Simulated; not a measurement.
# The band structure of 2H-WS₂ monolayer in an electric field

2H-WS₂ monolayer, with a = 3.125 Å in the plane. Computed with LDA (a plane-wave cutoff of 420 eV and 18 × 18 × 1 k-points). The field stands at right angles to the layer. Each panel has its zero at its own valence-band top.

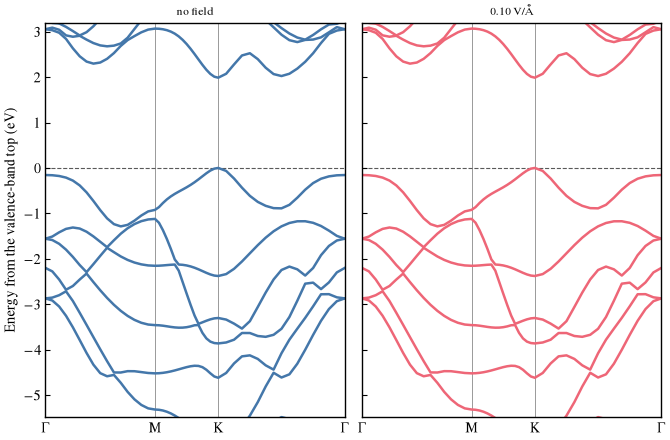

```
   field  gap on the path (eV)  smallest vertical gap (eV)  valence top  conduction bottom
no field                  1.99                        1.99            K                  K
0.10 V/Å                  1.99                        1.99            K                  K
```

The gap on this path changes by less than 0.01 eV. Gaps from LDA tend to fall short of measured ones, often by a third or more. Spin–orbit coupling is left out.

Measured cost of the runs behind these results (LDA, WS2, 3 atoms, k-mesh 18×18×1, cutoff 420 eV), all on 2 threads of Intel Xeon Platinum 8488C (Sapphire Rapids), shared host:

| run | wall time |
| --- | --- |
| SCF, bands and DOS | 34 s |
| SCF and bands | 14 s |
